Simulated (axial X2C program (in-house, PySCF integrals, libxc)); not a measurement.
**Run report: AtCr, relativistic diatomic calculation**

- system: AtCr, single determinant with Ω = 5/2.
- method: PBE0, two-component X2C with atomic mean-field Coulomb and Gaunt terms, At dyall-cv3z, Cr dyall-cv3z (cores contracted) (axial X2C program (in-house, PySCF integrals, libxc))

**The input**
```
{"zs": [85, 24], "q": 0, "bas": ["dyall-cv3z", "dyall-cv3z"], "levels": ["PBE0", "HF", "M06"], "cc": true, "r0": 2.69, "thr": -1.0, "nmax": 90, "npts": 10, "nst": 2, "ntry": 6}
```

The line is the task of a batch: nuclear charges, charge, bases, the levels to run, a first guess of the distance and further settings. This report covers PBE0 with spin-orbit coupling. The log is that of the reference distance 2.666 Å.

Hardware: 1 thread of INTEL XEON PLATINUM @ 2.30GHz (Emerald Rapids), 24 GiB of memory available, shared host.

Launched within a batch (the task file carries these settings):
```bash
python <driver script> task.json out
```

**Output**
```
two-component X2C + atomic mean field  PBE0
basis functions 256  fitting functions 1428  grid points 5804
iter        total energy     max residual
   1     -23935.025606716     1.18e+01
   2     -23935.130479256     2.31e-02
   3     -23935.130542932     2.16e-02
   4     -23935.130546016     5.55e-04
   5     -23935.130551223     3.62e-03
   6     -23935.130551502     3.05e-04
   7     -23935.130551619     6.07e-04
   8     -23935.130551650     5.85e-05
   9     -23935.130551653     6.85e-05
  10     -23935.130551654     2.26e-05
  11     -23935.130551654     7.00e-06
converged
one-electron -33465.57804519  Coulomb 9618.95741224  exact exchange -115.72299287  xc functional -354.47690098  nuclear repulsion 404.92179680  atomic mean-field constant -23.23182166
```

**The points of the curve**

```
R (Å)    E (hartree)  dipole (D; origin at the first atom, positive when the second is positive)  highest filled (eV)  lowest empty (eV)
2.506  −23935.127192                                                                        4.39                −5.42              −2.61
2.586  −23935.129908                                                                        4.60                −5.44              −2.70
2.666  −23935.130552                                                                        4.81                −5.45              −2.80
2.759  −23935.129410                                                                        5.04                −5.45              −2.90
2.853  −23935.126861                                                                        5.26                −5.45              −3.00
```

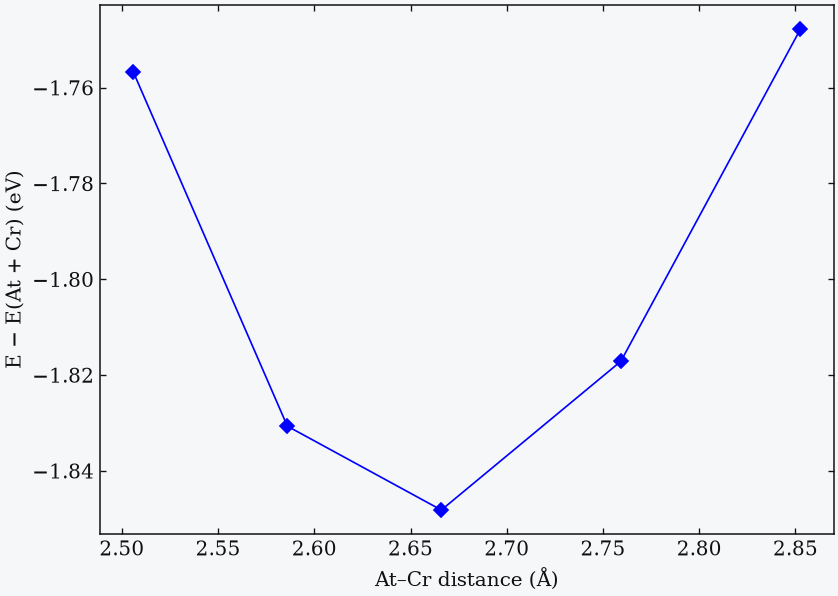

**Figure 1.** Energy at 5 bond lengths, for one set of occupations held fixed; the line joins the points. A polynomial of degree 3 through 5 points gives rₑ = 2.656 Å, ωₑ = 209.0 cm⁻¹ and Bₑ = 0.05740 cm⁻¹. The minimum lies 1.85 eV below At + Cr, each computed as one determinant at the same level.

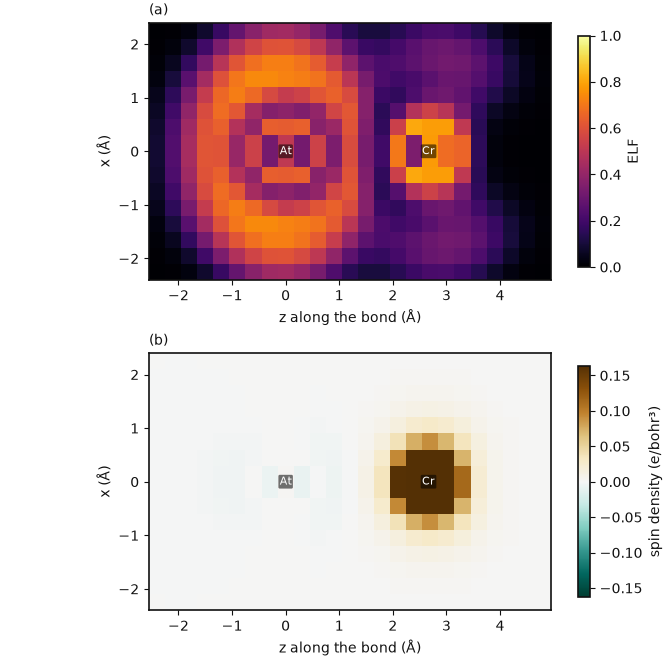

**Figure 2.** (a) electron localisation function; (b) spin density, in a plane that holds the axis, at 2.67 Å, on points 0.3 Å apart (one half computed, the other mirrored); the structure near the nuclei is finer than these points.

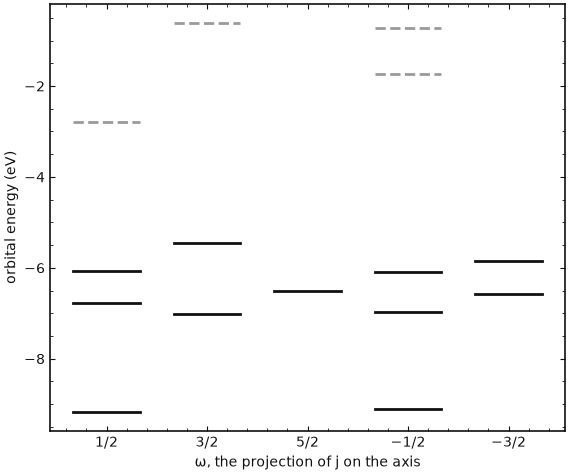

**Figure 3.** Orbital energies near the frontier at 2.67 Å, filled (solid) and empty (dashed). The highest filled spinor (3/2; 71 % At p, 21 % Cr d) lies at −5.45 eV, the lowest empty one (1/2; 38 % Cr s, 31 % Cr p) at −2.80 eV.

**Summary**

| quantity | value |
| --- | --- |
| outcome | converged |
| bond length rₑ | 2.656 Å |
| ωₑ | 209.0 cm⁻¹ |
| energy at the minimum | −23935.13056 hartree |
| depth below the fragments | 1.85 eV |
| wall time | 11 s |
| peak memory | 0.95 GiB |

**Remarks**

Limits: 5 of the 10 points asked for were kept.
